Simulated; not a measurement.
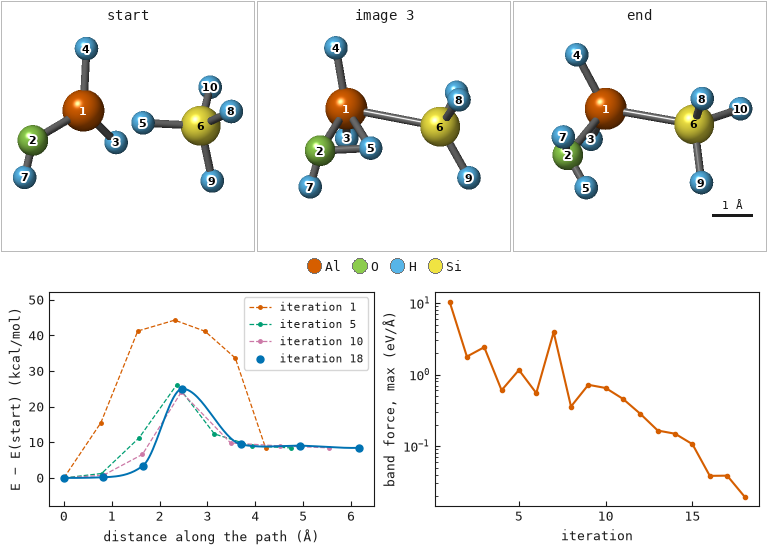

A nudged-elastic-band calculation for AlSiH$_{7}$O. Images are numbered from 0 (start) to 6 (end). The plot follows the band through its iterations. A ball-and-stick model, seen at a tilt.

Level of theory: RKS PBE-D4/def2-SVP. Settings: 5 movable images; climbing image; force threshold 0.03 eV/Å; iteration limit 60; starting path through a guess of the saddle point.

Did the band converge, and can the barrier be trusted?

The result is final at these settings. The band converged in 18 iterations. The largest component of the band force went from 11 to 0.02 eV/Å. The climbing image converged on the top of the path. Its vibrational analysis gives one imaginary mode (1088i cm⁻¹), as a transition state must have. The first iteration put the highest image at 44.3 kcal/mol. Forward barrier 25.0 kcal/mol, backward barrier 16.6 kcal/mol, with image 3 at the top; the reaction energy is +8.4 kcal/mol.

Wall-clock times: PBE-D4/def2-SVP vibrational analysis, 50 s; PBE-D4/def2-SVP path search (10 atoms), 2 min. They ran on 2 threads of Intel Xeon Platinum 8259CL (Skylake/Cascade Lake). This isn't a like-for-like benchmark. The hosts were shared with other jobs. The program was a development build.
